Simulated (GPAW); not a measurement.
# STM contrast on Zr2C(OH)2 MXene monolayer

Aim: Tersoff-Hamann images of Zr2C(OH)2 MXene monolayer at several biases.

Calculated with GPAW 26.7.0; GPAW, PAW setups; layer in a repeated cell with vacuum, relaxation of atoms and in-plane cell, in the first sound run; inputs show where later runs differ.

### 1. The starting structure

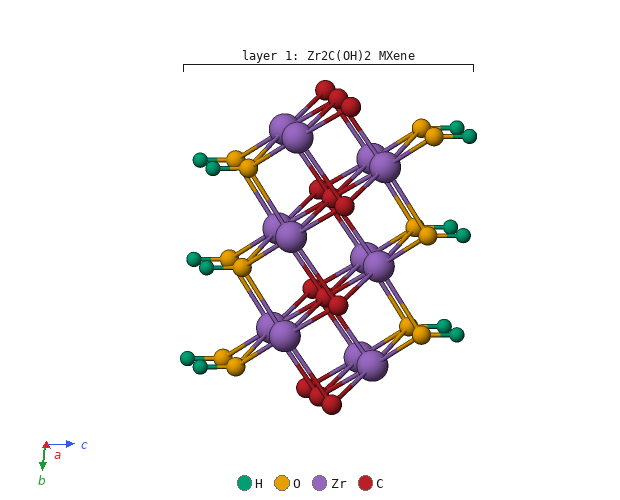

Start, viewed from the side, with the c axis across the page; hydrogen teal, oxygen orange, zirconium purple, carbon red. 2×3×1 cells are drawn. Some periodic images of atoms are drawn too.

The cell holds 7 atoms: 2 H, 2 O, 2 Zr and 1 C. Cell: a = 3.289 Å, b = 3.289 Å, c = 24.913 Å, α = 90.0°, β = 90.0°, γ = 120.0°. Vacuum lies along c.

### 2. Relaxation

Forces are removed first; all later runs use this geometry.

run.py

```python
import json
import numpy as np
from ase import Atoms
from ase.filters import FrechetCellFilter
from ase.optimize import BFGS
from gpaw import GPAW, PW

slab = Atoms(
    ['H', 'O', 'Zr', 'C', 'Zr', 'O', 'H'],
    positions=[
        [-0.00000, 1.89891, 9.00000],
        [-0.00000, 1.89891, 9.98000],
        [1.64450, 0.94945, 11.15872],
        [0.00000, 0.00000, 12.45647],
        [-0.00000, 1.89891, 13.75423],
        [1.64450, 0.94945, 14.93295],
        [1.64450, 0.94945, 15.91295]],
    cell=[[3.289, 0.0, 0.0], [-1.6445, 2.84836, 0.0], [0.0, 0.0, 24.9129]],
    pbc=[True, True, True])

slab.calc = GPAW(mode=PW(600), xc='PBE', kpts={'size': (12, 12, 1), 'gamma': True},
                 occupations={'name': 'fermi-dirac', 'width': 0.05}, nbands='160%',
                 convergence={'density': 1e-05}, maxiter=200,
                 symmetry={'tolerance': 1e-3}, txt='slab.txt')
result = {}
# The in-plane cell is free; stress needs a cell that repeats along all three vectors
path = []
opt = BFGS(FrechetCellFilter(slab, mask=[1, 1, 0, 0, 0, 1]), maxstep=0.2)
opt.attach(lambda: path.append((slab.get_potential_energy(), slab.positions.tolist(), slab.get_forces().tolist())))
result['relaxed'] = bool(opt.run(fmax=0.02, steps=45))
result['path'] = path
result['cell'] = slab.cell.tolist()
print('in-plane lattice', slab.cell.cellpar().round(4)[[0, 1, 5]])
energy = slab.get_potential_energy()
fermi = slab.calc.get_fermi_level()
v = slab.calc.get_electrostatic_potential().mean((0, 1)) - fermi
n = slab.calc.get_pseudo_density().mean((0, 1))
L = slab.cell[2, 2]
z = np.arange(len(v)) * L / len(v)
low, high = slab.positions[:, 2].min(), slab.positions[:, 2].max()
below, above = np.interp([low - 6.8, high + 6.8], z, v)
slopes = [np.interp(x, z, np.gradient(v, z)) for x in (low - 6.8, high + 6.8)]
eps = np.array([[slab.calc.get_eigenvalues(k, s) for k in range(len(slab.calc.get_ibz_k_points()))]
                for s in range(slab.calc.get_number_of_spins())]) - fermi
top, bottom = eps[eps < 0].max(), eps[eps > 0].min()
dipole = slab.get_dipole_moment()[2]
print(f'energy {energy:.4f} eV, Fermi level {fermi:.4f} eV, dipole {dipole:.5f} e A')
print(f'potential 6.8 A off the faces, from the Fermi level: lower {below:.4f} eV, upper {above:.4f} eV')
print(f'slope of the potential there: lower {slopes[0]:.5f}, upper {slopes[1]:.5f} eV/A')
print(f'nearest levels on the mesh: {top:.4f} and {bottom:.4f} eV')
print('magnetic moment', round(slab.get_magnetic_moment(), 3))
result.update(energy=energy, fermi=fermi, dipole=dipole, below=below, above=above, slopes=slopes, edges=[top, bottom],
              z=z.tolist(), v=v.tolist(), n=n.tolist(), positions=slab.positions.tolist(),
              forces=slab.get_forces(apply_constraint=False).tolist(), moments=slab.get_magnetic_moments().tolist())
json.dump(result, open('result.json', 'w'))
```

Launch:

```sh
$ OMP_NUM_THREADS=1 OPENBLAS_NUM_THREADS=1 python run.py
```

The program printed:

```text
Step          Energy          fmax
BFGS:    0      -50.803239        2.600543
BFGS:    1      -50.998114        1.369820
BFGS:    2      -51.100347        0.410896
BFGS:    3      -51.109708        0.303216
BFGS:    4      -51.145638        0.406109
BFGS:    5      -51.161810        0.266440
BFGS:    6      -51.166809        0.121579
BFGS:    7      -51.166779        0.125938
BFGS:    8      -51.166059        0.119442
BFGS:    9      -51.163554        0.144696
BFGS:   10      -51.158816        0.164458
BFGS:   11      -51.153582        0.104402
BFGS:   12      -51.152174        0.030314
BFGS:   13      -51.152725        0.003785
in-plane lattice [  3.2769   3.2769 120.    ]
energy -51.1413 eV, Fermi level 1.5448 eV, dipole 0.00079 e A
potential 6.8 A off the faces, from the Fermi level: lower 2.0999 eV, upper 2.0974 eV
slope of the potential there: lower -0.00017, upper 0.00138 eV/A
nearest levels on the mesh: -0.0139 and 0.0003 eV
magnetic moment 0.0
```

Wall time 19 min (1 thread of Arm Neoverse V2, shared host); peak memory 0.51 GiB.

This step gave:

| Item | Value |
| --- | --- |
| dipole along the normal | 7.86e-4 e·Å |
| levels nearest the Fermi level on the mesh | -0.01389, 3.33e-4 eV from the Fermi level |

The electrostatic potential energy of an electron (without an applied field's), less the Fermi level, planar mean oscillates, so the rows of the table below give means over windows of 1.73 Å about each position, cut where the curve ends. Its maxima inside the range that stand out by 2 % of the span (Å: eV): 9.2: -0.278, 10.3: -5.88, 12.0: -7.62, 12.9: -7.62, 14.6: -5.89, 15.7: -0.288. Its minima: 8.8: -1.15, 9.9: -9.79, 11.2: -22.3, 12.5: -11.2, 13.8: -22.3, 15.1: -9.80, 16.1: -1.16.

Table of electrostatic potential energy of an electron (without an applied field's), less the Fermi level, planar mean by z; means over each step:

```csv
z (Å),"electrostatic potential energy of an electron (without an applied field's), less the Fermi level, planar mean (eV)"
0.86,2.10
2.59,2.10
4.32,2.09
6.05,1.98
7.78,1.13
9.51,-4.14
11.24,-14.4
12.97,-12.9
14.70,-9.21
16.43,0.170
18.16,1.81
19.89,2.06
21.62,2.09
23.35,2.10
```

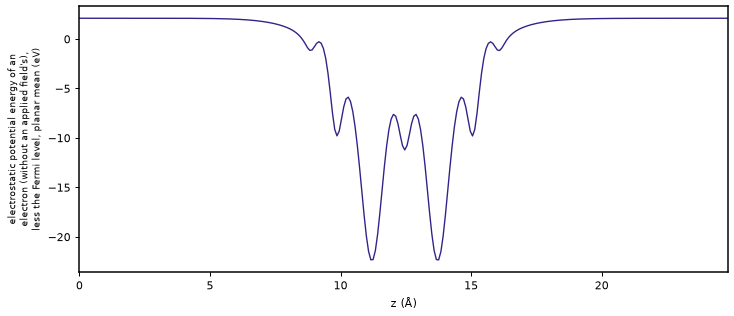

Electrostatic potential energy of an electron (without an applied field's), less the Fermi level, planar mean against z.

The pseudo valence density, planar mean oscillates, so the rows of the table below give means over windows of 1.38 Å about each position, cut where the curve ends. Its maxima inside the range that stand out by 2 % of the span (Å: e/Å³): 9.9: 0.824, 11.2: 1.16, 13.7: 1.16, 15.1: 0.824. Its minima: 10.6: 0.434, 12.8: 0.517, 14.4: 0.434.

The pseudo valence density, planar mean by z; means over each step:

```csv
z (Å),"pseudo valence density, planar mean (e/Å³)"
3.45,4.0e-5
4.83,2.3e-4
6.21,0.00106
7.59,0.00687
8.97,0.222
10.35,0.650
11.73,0.742
13.11,0.714
14.49,0.668
15.87,0.258
17.25,0.00832
18.63,0.00114
20.01,2.5e-4
21.39,4.5e-5
```

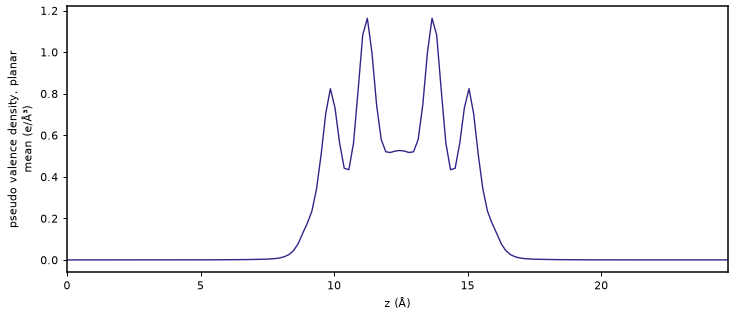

Pseudo valence density, planar mean against z.

The relaxation lowered the energy of the cell by 0.347 eV (energies extrapolated to zero smearing; the optimiser's log prints free energies). The largest force left on a free atom is 0.0038 eV/Å.

### 3. The slab's potential

The work function is the vacuum plateau of the electrostatic potential less the Fermi level; a dipole layer lets the two faces have plateaus of their own.

This step: GPAW, PAW setups; slab in vacuum (GPAW 26.7.0).

The cell differs from the one that the last finished run ended in (c 24.913 → 25.182 Å).

run.py

```python
import json
import numpy as np
from ase import Atoms
from ase.dft.stm import STM
from gpaw import GPAW, PW

slab = Atoms(
    ['H', 'O', 'Zr', 'C', 'Zr', 'O', 'H'],
    positions=[
        [-0.00000, 1.89192, 9.00000],
        [-0.00000, 1.89192, 9.97622],
        [1.63844, 0.94595, 11.33937],
        [-0.00000, 0.00000, 12.59094],
        [-0.00000, 1.89192, 13.84251],
        [1.63844, 0.94595, 15.20567],
        [1.63844, 0.94595, 16.18189]],
    cell=[[3.27688, -0.0, 0.0], [-1.63844, 2.83787, 0.0], [0.0, 0.0, 25.1819]],
    pbc=[True, True, False])

slab.calc = GPAW(mode=PW(500), xc='PBE', kpts={'size': (12, 12, 1), 'gamma': True},
                 occupations={'name': 'fermi-dirac', 'width': 0.05}, nbands='160%',
                 convergence={'density': 1e-05}, maxiter=200,
                 poissonsolver={'dipolelayer': 'xy'},
                 symmetry={'tolerance': 1e-3}, txt='slab.txt')
result = {}
energy = slab.get_potential_energy()
fermi = slab.calc.get_fermi_level()
v = slab.calc.get_electrostatic_potential().mean((0, 1)) - fermi
n = slab.calc.get_pseudo_density().mean((0, 1))
L = slab.cell[2, 2]
z = np.arange(len(v)) * L / len(v)
low, high = slab.positions[:, 2].min(), slab.positions[:, 2].max()
below, above = np.interp([low - 6.8, high + 6.8], z, v)
slopes = [np.interp(x, z, np.gradient(v, z)) for x in (low - 6.8, high + 6.8)]
eps = np.array([[slab.calc.get_eigenvalues(k, s) for k in range(len(slab.calc.get_ibz_k_points()))]
                for s in range(slab.calc.get_number_of_spins())]) - fermi
top, bottom = eps[eps < 0].max(), eps[eps > 0].min()
dipole = slab.get_dipole_moment()[2]
print(f'energy {energy:.4f} eV, Fermi level {fermi:.4f} eV, dipole {dipole:.5f} e A')
print(f'potential 6.8 A off the faces, from the Fermi level: lower {below:.4f} eV, upper {above:.4f} eV')
print(f'slope of the potential there: lower {slopes[0]:.5f}, upper {slopes[1]:.5f} eV/A')
print(f'nearest levels on the mesh: {top:.4f} and {bottom:.4f} eV')
print('magnetic moment', round(slab.get_magnetic_moment(), 3))
result.update(energy=energy, fermi=fermi, dipole=dipole, below=below, above=above, slopes=slopes, edges=[top, bottom],
              z=z.tolist(), v=v.tolist(), n=n.tolist(), positions=slab.positions.tolist(),
              forces=slab.get_forces(apply_constraint=False).tolist(), moments=slab.get_magnetic_moments().tolist())

# Images need the states of the whole zone, up to time reversal
slab.calc = slab.calc.fixed_density(symmetry={'point_group': False}, txt='states.txt', nbands='250%',
                                    convergence={'bands': 'CBM+1.8'})
stm = STM(slab)
result['stm'] = []
for bias in [-2.0, -1.0, 1.5]:
    height = high + 3.5
    current = stm.get_averaged_current(bias, height)
    x, y, h = stm.scan(bias, current)
    i, f = divmod(height / L * stm.ldos.shape[2], 1)
    I = abs((1 - f) * stm.ldos[:, :, int(i)] + f * stm.ldos[:, :, int(i) + 1])
    print(f'bias {bias} V: mean current at 3.5 A {current:.4e}, corrugation {np.ptp(h):.4f} A')
    result['stm'].append(dict(bias=bias, current=current, h=(h - high).tolist(), I=I.tolist()))
json.dump(result, open('result.json', 'w'))
```

The program printed:

```text
energy -50.4054 eV, Fermi level 1.5041 eV, dipole -0.00025 e A
potential 6.8 A off the faces, from the Fermi level: lower 2.0991 eV, upper 2.1040 eV
slope of the potential there: lower -0.00100, upper 0.00100 eV/A
nearest levels on the mesh: -0.0008 and 0.0065 eV
magnetic moment 0.0
bias -2.0 V: mean current at 3.5 A 1.4809e-04, corrugation 0.0391 A
bias -1.0 V: mean current at 3.5 A 1.4751e-04, corrugation 0.0389 A
bias 1.5 V: mean current at 3.5 A 1.6685e-03, corrugation 0.0466 A
```

The job ended after 6.1 min (1 thread; peak memory 0.87 GiB).

This step gave:

```
dipole along the normal                    : -2.48e-4 e·Å
levels nearest the Fermi level on the mesh : -7.89e-4, 0.006506 eV from the Fermi level
upper work function                        : 2.104 eV
lower work function                        : 2.099 eV
corrugation -2                             : 0.03912 Å
corrugation -1                             : 0.03894 Å
corrugation 1.5                            : 0.04665 Å
```

The electrostatic potential energy of an electron (without an applied field's), less the Fermi level, planar mean oscillates, so the rows of the table below give means over windows of 1.77 Å about each position, cut where the curve ends. Its maxima inside the range that stand out by 2 % of the span (Å: eV): 9.3: -0.293, 10.4: -5.93, 12.2: -7.68, 13.0: -7.68, 14.7: -5.92, 15.9: -0.288. Its minima: 9.0: -1.15, 10.0: -9.78, 11.4: -22.3, 12.6: -11.2, 13.8: -22.3, 15.2: -9.78, 16.2: -1.14.

Electrostatic potential energy of an electron (without an applied field's), less the Fermi level, planar mean against z; means over each step:

```csv
z (Å),"electrostatic potential energy of an electron (without an applied field's), less the Fermi level, planar mean (eV)"
0.89,2.10
2.66,2.10
4.43,2.09
6.20,1.97
7.97,1.05
9.74,-4.45
11.51,-14.4
13.28,-14.0
15.05,-7.01
16.82,0.471
18.59,1.90
20.36,2.08
22.13,2.10
23.90,2.10
```

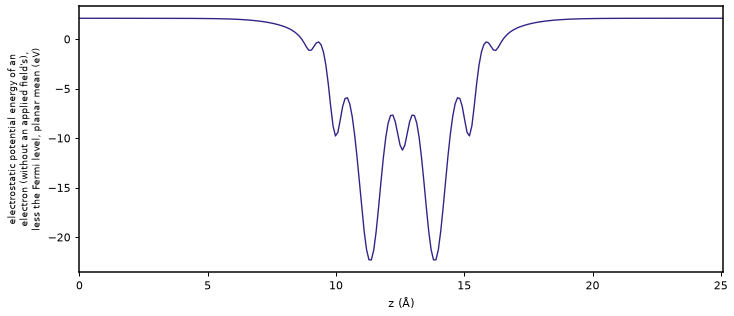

Electrostatic potential energy of an electron (without an applied field's), less the Fermi level, planar mean against z.

The pseudo valence density, planar mean oscillates, so the rows of the table below give means over windows of 1.31 Å about each position, cut where the curve ends. Its maxima inside the range that stand out by 2 % of the span (Å: e/Å³): 10.1: 0.803, 11.4: 1.16, 13.8: 1.16, 15.1: 0.803. Its minima: 10.6: 0.422, 12.1: 0.516, 14.5: 0.422.

Pseudo valence density, planar mean against z; means over each step:

```csv
z (Å),"pseudo valence density, planar mean (e/Å³)"
3.28,2.6e-5
4.58,1.4e-4
5.90,6.6e-4
7.21,0.00265
8.52,0.0577
9.82,0.537
11.13,0.792
12.45,0.537
13.76,0.820
15.06,0.582
16.38,0.113
17.69,0.00418
19.00,8.9e-4
20.31,2.1e-4
21.62,3.9e-5
```

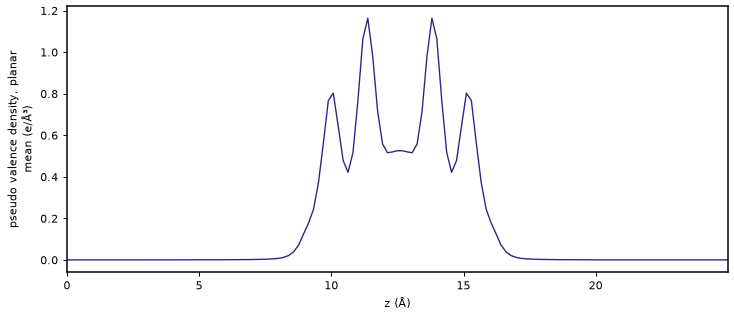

Pseudo valence density, planar mean against z.

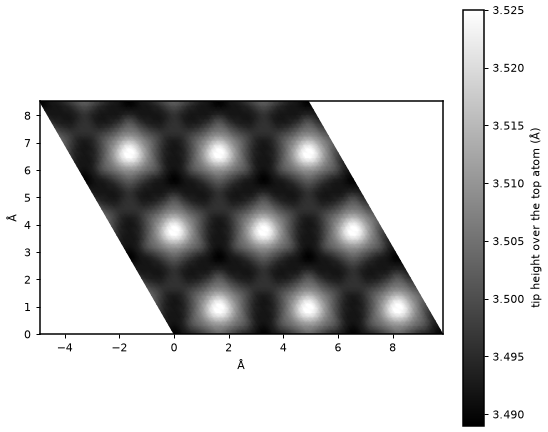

Tip height over the top atom over a1 and a2. Sample bias -2 V, constant current at the mean current 3.5 Å over the top atom. The cell is repeated, with its origin at the lower left corner.

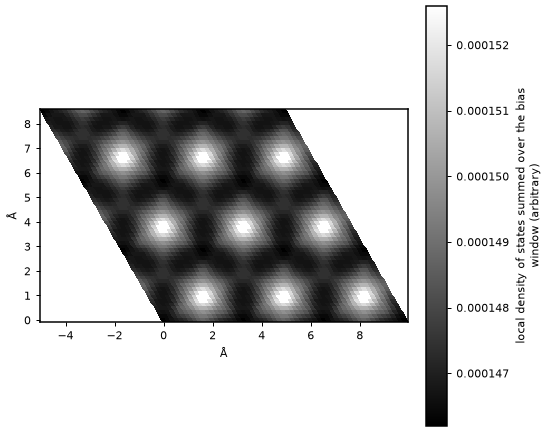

Local density of states summed over the bias window over a1 and a2. Sample bias -2 V, constant height 3.5 Å over the top atom. The cell is repeated, with its origin at the lower left corner.

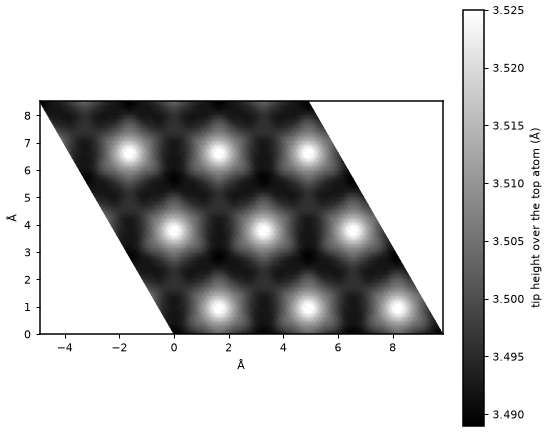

Tip height over the top atom over a1 and a2. Sample bias -1 V, constant current at the mean current 3.5 Å over the top atom. The cell is repeated, with its origin at the lower left corner.

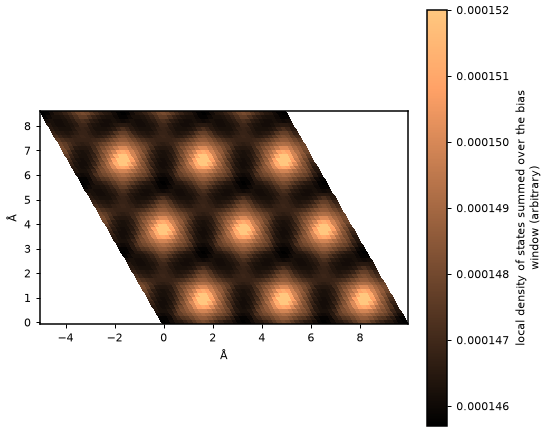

Local density of states summed over the bias window over a1 and a2. Sample bias -1 V, constant height 3.5 Å over the top atom. The cell is repeated, with its origin at the lower left corner.

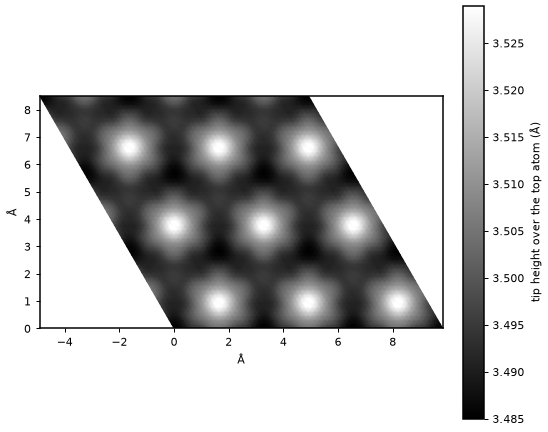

Tip height over the top atom over a1 and a2. Sample bias 1.5 V, constant current at the mean current 3.5 Å over the top atom. The cell is repeated, with its origin at the lower left corner.

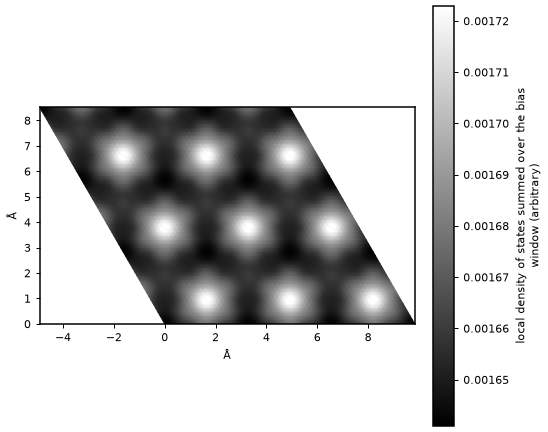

Local density of states summed over the bias window over a1 and a2. Sample bias 1.5 V, constant height 3.5 Å over the top atom. The cell is repeated, with its origin at the lower left corner.

Force by atom:

```csv
atom,x (eV/Å),y (eV/Å),z (eV/Å),size
H1,0.000,0.000,-0.105,0.105
O2,0.000,0.000,0.020,0.020
Zr3,0.000,0.000,0.013,0.013
C4,0.000,0.000,0.000,0.000
Zr5,0.000,0.000,-0.013,0.013
O6,0.000,0.000,-0.020,0.020
H7,0.000,0.000,0.105,0.105
```

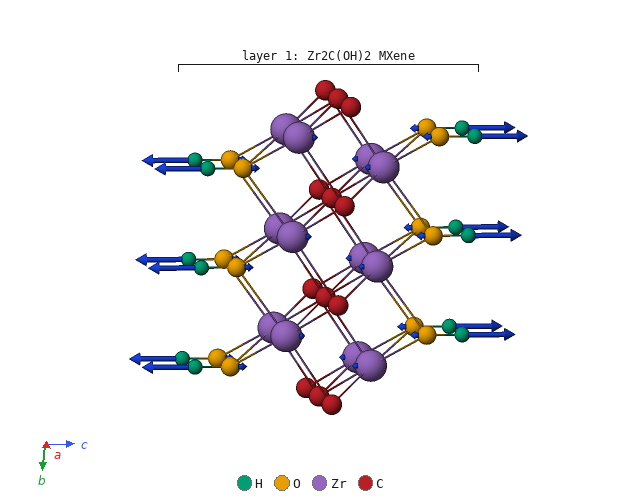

Force as arrows, the longest 0.105 eV/Å. 2×3×1 cells are drawn. Some periodic images of atoms are drawn too.

The potential is flat to 0.001 eV/Å where it is read, so the vacuum is wide enough.

### 4. Summary of results

```
work function, both faces : 2.10 eV
dipole along the normal   : -2.5e-4 e Å
corrugation at -2 V       : 0.0391 Å
corrugation at -1 V       : 0.0389 Å
corrugation at 1.5 V      : 0.0466 Å
```

**Reading.** In GPAW's constant-current maps the tip height varies by under 0.05 Å at every bias shown (0.047 Å at most), which is near the numerical ripple of the maps: an s-wave tip would see an almost flat surface. Negative sample bias images filled states, positive bias empty ones. The images are of Tersoff-Hamann type: an s-wave tip, no tip-sample forces, heights closer than in a microscope. The small printed dipole stands for a step of 4.8 meV from the lower to the upper face, and the probes find 4.9 meV; values this small are near the numerical noise of both. The layer's cell and atoms come from the relaxation; spin-orbit coupling and temperature are left out.

[Logs are printed without paths, hosts, clocks, repeated set-up lines and the standing remarks that a program may print on its own settings, such as how far it seeks lower states.]

[Hosts, paths, dates, database ids (printed as entryN), source tags and the programs' standing remarks are cut or masked in the printed files.]
